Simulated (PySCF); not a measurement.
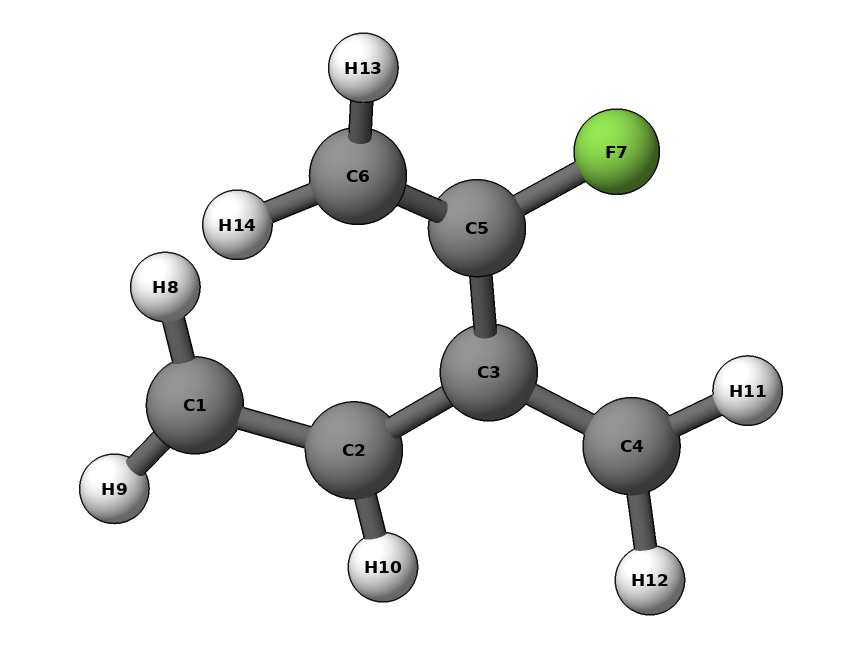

Geometry: a distorted geometry made from a computed GFN2-xTB structure, not a minimum. Properties computed with GIAO PBE0/pcSseg-1 NMR shielding, non-relativistic, gas phase (PySCF 2.14.0). Principal shieldings σ11 ≤ σ22 ≤ σ33, span Ω = σ33 − σ11, skew κ = 3(σiso − σ22)/Ω.

Give the shielding tensors of the C atoms.

```tsv
atom	σ11	σ22	σ33	σiso	Ω	κ
C1	−76.1	64.0	168.1	52.0	244.2	−0.15
C2	−99.9	39.5	148.0	29.2	247.8	−0.12
C3	−58.2	32.1	150.7	41.5	208.9	0.14
C4	−36.7	29.9	147.2	46.8	183.9	0.28
C5	−72.7	63.4	79.3	23.3	152.0	−0.79
C6	11.8	96.0	163.4	90.4	151.7	−0.11
```

Shieldings and span in ppm.

Run time: the PBE0/pcSseg-1 NMR shielding run behind this (14 atoms in its input) took 17 s of wall time on one thread (processor not recorded).
